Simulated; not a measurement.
A series of calculations on BN$_{2}$H$_{6}$F

Part 1: Relaxation

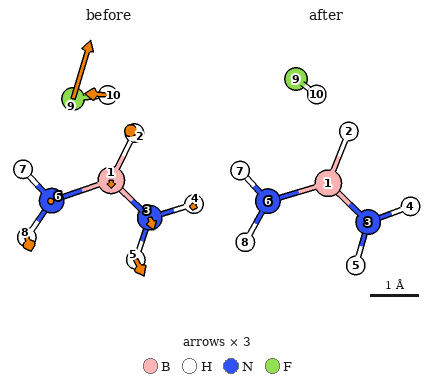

The structure of BN2H6F before (left) and after (right) a relaxation, at one scale. The orange arrows give the displacements, 3 times their true length.

A ball-and-stick model, seen at a tilt.

The run was meant to prepare an end point of a later path (reaction) calculation, from a guessed geometry; whether the relaxed structure still is that end point isn't judged here.

Theory: RKS PBE/6-31G*. Set-up: no spin polarisation; force threshold 0.03 eV/Å; at most 50 steps.

Q: Summarise the run.

A: F9 moves most after the best rigid fit: 0.45 Å. By element the largest moves are F 0.45 Å, H 0.20 Å, N 0.11 Å, B 0.07 Å. Near-neighbour distances that change, for instance: B1–H2 1.203 → 1.220 Å, F9–H10 0.936 → 0.952 Å. The energy falls by 2.79 kcal/mol in 6 accepted moves (7 points after the start). The largest force component goes from 0.9 to 0.021 eV/Å. The line search rejected the trial step at point 2 of the run, counted from 0.

Part 2: Relaxation

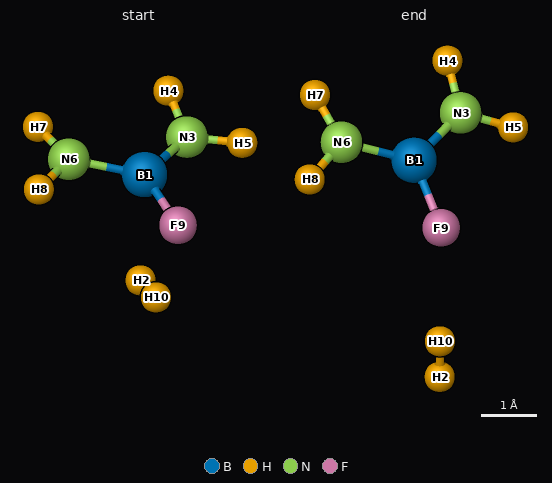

The structure of BN2H6F before (left) and after (right) a relaxation, at one scale.

The picture is a ball-and-stick view, seen at a tilt.

The run was meant to prepare an end point of a later path (reaction) calculation, from a guessed geometry; whether the relaxed structure still is that end point isn't judged here.

These are results of an electronic-structure code, RKS PBE/6-31G*, not measurements.

The input:
```yaml
crystal:
  periodic: [false, false, false]
  atoms:
    - { symbol: B, position_ang: [-0.043314, 0.597751, -0.522653] }
    - { symbol: H, position_ang: [0.033097, 0.126631, 1.831137] }
    - { symbol: "N", position_ang: [1.211643, -0.065636, -0.673657] }
    - { symbol: H, position_ang: [1.316386, -0.899692, -1.243485] }
    - { symbol: H, position_ang: [2.082069, 0.435355, -0.525982] }
    - { symbol: "N", position_ang: [-1.278447, 0.008835, -0.927205] }
    - { symbol: H, position_ang: [-1.367827, -0.96146, -1.211832] }
    - { symbol: H, position_ang: [-2.16499, 0.467162, -0.742682] }
    - { symbol: F, position_ang: [-0.062499, 1.841967, -0.009884] }
    - { symbol: H, position_ang: [-0.043019, 0.832986, 1.866644] }
basis:
  gaussian: { orbitals: "6-31G*" }
hamiltonian:
  xc: pbe
relax:
  f_tol: 0.03
  max_steps: 50
```

Run as
```bash
dft run input.yaml --threads 1 --pin off --max-ram 2048MiB --backend cpu --events-out ev --progress --plain --runs-dir out
```

### Describe what moved and what it gained.

The largest move after the best rigid fit is that of H2, 1.81 Å. Largest moves by element: H 1.81 Å, F 0.59 Å, N 0.46 Å, B 0.31 Å. Near-neighbour distances that change, for instance: H2–H10 0.711 → 0.752 Å, B1–F9 1.346 → 1.367 Å, B1–N3 1.428 → 1.423 Å. Among the angles between lasting bonds that change: B1–N3–H4 122.1° → 124.5°. The energy falls by 5.63 kcal/mol in 19 accepted moves (21 points after the start). Largest force component: 1.6 eV/Å at the start, 0.028 eV/Å at the end. The line search rejected the trial steps at points 4, 7 of the run, counted from 0. The forces were under the threshold at step 15 (counted from 0), but the run went on from there.

Part 3: Path

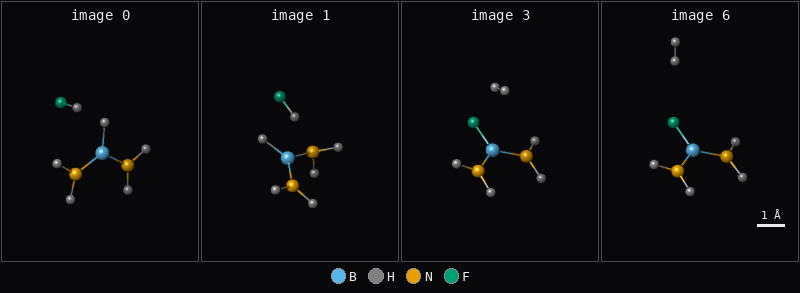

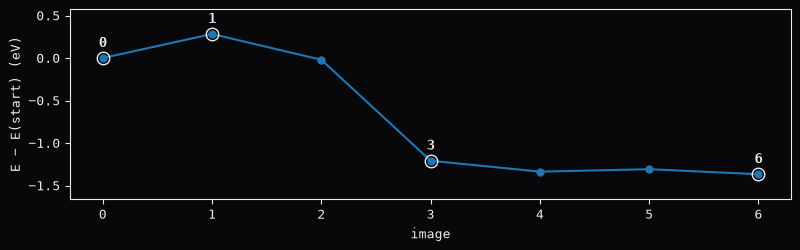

A nudged-elastic-band calculation for BN2H6F. Images are numbered from 0 (start) to 6 (end). Style: ball-and-stick. Shown at a tilt.

Level of theory: RKS PBE/6-31G*. Set-up: 5 movable images; climbing image; force threshold 0.05 eV/Å; iteration limit 60; starting path through a guess of the saddle point.

### What happens along the path, and what is the barrier?

The energy climbs by 0.28 eV to image 1 and then falls by 1.65 eV, so the end point sits at −1.37 eV. The path has more than one stage, and so few images may leave a stage unresolved. Breaking: B–H (1.22 → 4.17 Å), F–H (0.95 → 2.41 Å). Forming: B–F (2.90 → 1.37 Å), H–H (1.67 → 0.75 Å). The band converged in 41 iterations. The largest component of the band force went from 17 to 0.046 eV/Å. The climbing image converged on the top of the path. Its vibrational analysis gives one imaginary mode (390i cm⁻¹), as a transition state must have.

Cost: 7.1 min on 1 thread of Intel(R) Xeon(R) Platinum 8175M CPU @ 2.50GHz (Skylake/Cascade Lake), on a shared host, peak memory 0.13 GiB.
